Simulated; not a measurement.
**PBE0/STO-3G run of GaCl (SMILES [Cl][Ga])**

Aim: the vertical singlet–triplet gap of GaCl at PBE0/STO-3G, from 2 runs. 

Program for the calculation: unnamed code.

51 further runs of the same task are left out: 26 that didn't finish, 25 set aside as unsound or not needed.

### 1 Starting point

GaCl has 2 atoms, charge 0, and is taken as a singlet. As SMILES, `[Cl][Ga]`. Geometry: a GFN2-xTB relaxation, a rough one for these elements and not checked as a minimum.

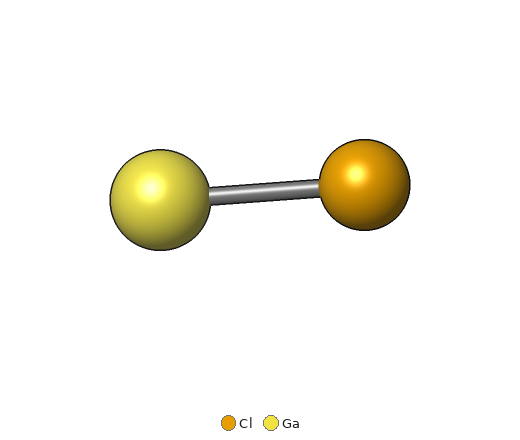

The structure, seen from a chosen angle (chlorine amber, gallium yellow).

### 2 The energy at PBE0/STO-3G

Input file input.yaml:

```yaml
basis:
  gaussian:
    orbitals: STO-3G
crystal:
  periodic: [false, false, false]
  atoms:
    - {symbol: Cl, position_ang: [0.000000, 0.000000, 0.000000]}
    - {symbol: Ga, position_ang: [0.000000, 0.000000, 2.168600]}
total_charge: 0
hamiltonian:
  xc: {name: PBE0}
accuracy: high
```

Run with:

```sh
$ dft run input.yaml --threads 1 --pin off --max-ram 2610MiB --events-out events.jsonl --progress --plain --runs-dir runs
```

Standard output:

```text
Warning: RAYON_NUM_THREADS=1 ignored (pool sized by the plan → 1); use --threads N
Functional definition: PBE0
  name "PBE0"
  parameter a = 0.25
  parameter kappa = 0.804
  parameter beta = 0.06672455060314922
  exchange = (1 - a)*pbe_x(kappa = kappa, mu = beta*pi^2/3) + a*exact_x
  correlation = pbe_c(beta = beta)
370 factors; integrals over basis functions are off by at most 4.8e-9 eV
mean field evaluation 1: about -63834.7167 eV, gradient 1.0e2 eV
mean field evaluation 2: about -63955.7580 eV, gradient 8.6e1 eV
mean field evaluation 4: about -64135.0305 eV, gradient 1.7e1 eV
mean field evaluation 8: about -63985.2292 eV, gradient 1.7e2 eV
mean field evaluation 16: about -64138.6829 eV, gradient 1.3e0 eV
mean field evaluation 32: about -64138.6995 eV, gradient 3.7e-3 eV
mean field evaluation 64: about -64138.7030 eV, gradient 1.0e-4 eV
mean field evaluation 96: about -64138.6917 eV, gradient 1.4e-1 eV
mean field evaluation 128: about -64138.6922 eV, gradient 1.8e-5 eV
mean field evaluation 160: about -64138.6818 eV, gradient 1.6e0 eV
mean field evaluation 192: about -64138.6098 eV, gradient 3.1e0 eV
mean field evaluation 224: about -64133.5158 eV, gradient 4.8e0 eV
mean field evaluation 256: about -64138.7016 eV, gradient 4.0e-2 eV
mean field evaluation 288: about -64138.6334 eV, gradient 3.6e0 eV
mean field evaluation 320: about -64138.6544 eV, gradient 3.0e0 eV
mean field evaluation 352: about -64137.0521 eV, gradient 1.1e1 eV
mean field -64138.70304973 eV, -2357.0538623031 hartree, gradient 5.0e-9 eV, S^2 0.000000; 15 other end points of the search recorded, 0 dependent functions left out
reference -64138.70305094 eV, -2357.0538623476 hartree; 24, 24 occupied and 3, 3 virtual orbitals, 370 factors
Total energy: -64138.70305094 eV, -2357.0538623476 hartree
```

Run time: 20 s. Hardware: 1 thread of Arm Neoverse V1, shared host; peak memory 0.092 GiB.

### 3 The triplet at the same level

Input file run.yaml:

```yaml
crystal:
  periodic: [false, false, false]
  atoms:
    - {symbol: Cl, position_ang: [0.000000, 0.000000, 0.000000]}
    - {symbol: Ga, position_ang: [0.000000, 0.000000, 2.168600]}
basis:
  gaussian: {orbitals: STO-3G}
magnetization: {spin_polarized: true, initial_magnetization: 2}
hamiltonian: {xc: pbe0}
accuracy: high
```

Run with:

```sh
$ dft run run.yaml --threads 1 --pin off --max-ram 2610MiB --events-out events.jsonl --progress --plain --runs-dir runs
```

Standard output:

```text
Warning: RAYON_NUM_THREADS=1 ignored (pool sized by the plan → 1); use --threads N
[... 7 set-up lines as earlier in the session ...]
370 factors; integrals over basis functions are off by at most 4.8e-9 eV
mean field evaluation 1: about -63840.2171 eV, gradient 7.2e1 eV
mean field evaluation 2: about -63963.5741 eV, gradient 7.2e1 eV
mean field evaluation 4: about -64133.5136 eV, gradient 1.3e1 eV
mean field evaluation 8: about -64139.4067 eV, gradient 2.0e0 eV
mean field evaluation 16: about -64139.4810 eV, gradient 8.8e-2 eV
mean field evaluation 32: about -64139.4846 eV, gradient 1.9e-7 eV
mean field evaluation 64: about -64139.4605 eV, gradient 1.3e0 eV
mean field -64139.48458768 eV, -2357.0825832933 hartree, gradient 5.4e-9 eV, S^2 2.001783; 6 other end points of the search recorded, 0 dependent functions left out
reference -64139.48458895 eV, -2357.0825833399 hartree; 25, 23 occupied and 2, 4 virtual orbitals, 370 factors
Total energy: -64139.48458895 eV, -2357.0825833399 hartree
```

It took 6.6 s on 1 thread of Arm Neoverse V1, shared host; peak memory 0.13 GiB.

### 4 Results

At PBE0/STO-3G:

```
                                        quantity           value
                           singlet: total energy  -2357.05386 Eh
                           triplet: total energy  -2357.08258 Eh
                                   triplet: ⟨S²⟩           2.002
vertical energy of the triplet above the singlet       -0.782 eV
```

What this shows: At this shape the triplet lies 0.78 eV (75.4 kJ/mol) below the singlet. In a minimal basis such a difference can be off by several eV, whatever the method.
